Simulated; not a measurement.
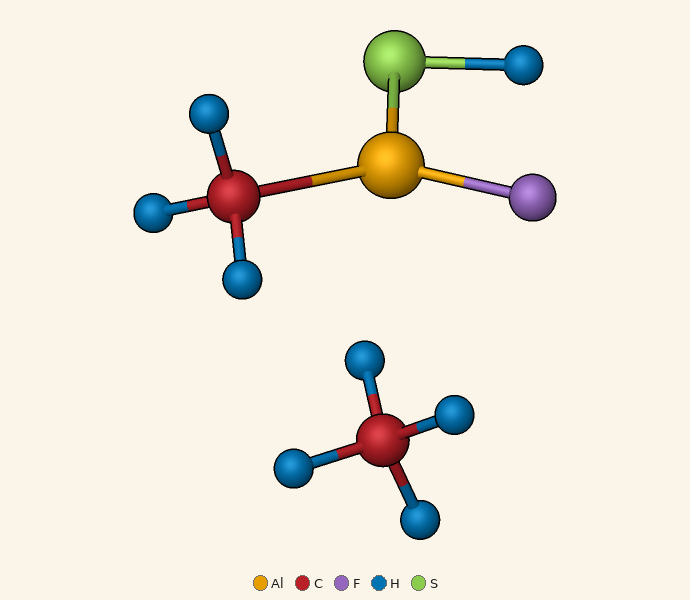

Harmonic vibrations computed with RKS PBE0-D4/def2-TZVP at a stationary point of the same level.

Minimum or transition state?

Answer. A minimum: no imaginary frequency, and the lowest mode lies at 67 cm⁻¹.

List the wavenumbers.

Answer. 33 modes: 67, 72, 74, 85, 89, 103, 142, 188, 198, 203, 261, 449, 610, 660, 668, 712, 854, 1225, 1312, 1336, 1340, 1441, 1442, 1555, 1560, 2709, 3023, 3046, 3124, 3130, 3139, 3153, 3177 cm⁻¹.

Time and hardware: the PBE0-D4/def2-TZVP vibrational analysis behind this (13 atoms in its input) took 97 s (wall time) on 8 threads of Arm Neoverse V2. The host was shared with other jobs. The program was a development build.
